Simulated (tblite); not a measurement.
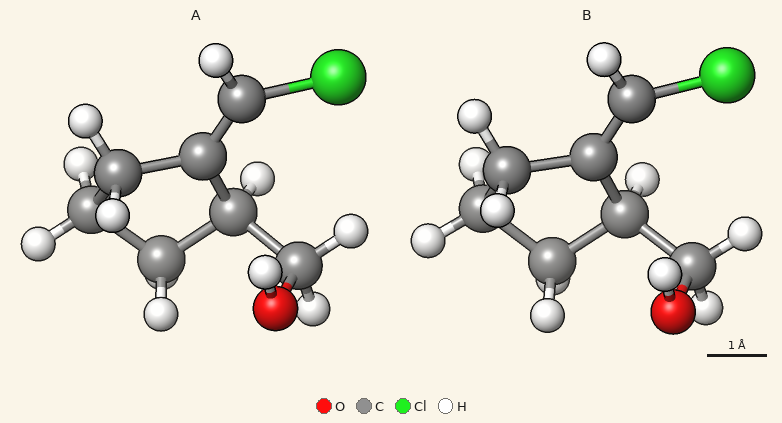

Two geometries of C7H11ClO, drawn at one scale. One is the start of a relaxation, the other its converged end. The picture is a ball-and-stick view, seen at a tilt.

Computed with tblite 0.8.0, GFN2-xTB geometry optimisation, gas phase. 

### Which one is relaxed?

Structure A is the relaxed one. The energy falls by 2.53 kcal/mol in 73 geometry steps. The atom that moves furthest after the best rigid fit is an H atom (0.16 Å). By element the largest moves are H 0.16 Å, Cl 0.15 Å, O 0.14 Å, C 0.09 Å. Near-neighbour distances that change, for instance: C–O 1.439 → 1.406 Å, C–Cl 1.706 → 1.730 Å, C–C 1.519 → 1.540 Å, H–O 0.982 → 0.964 Å. Bond angles that change, for instance: C–C–C 116.9° → 112.8°, C–C–H 107.6° → 111.5°, O–C–H 107.6° → 110.6°. The run took 0.58 s on 1 thread of Arm Neoverse V1, on a shared host.
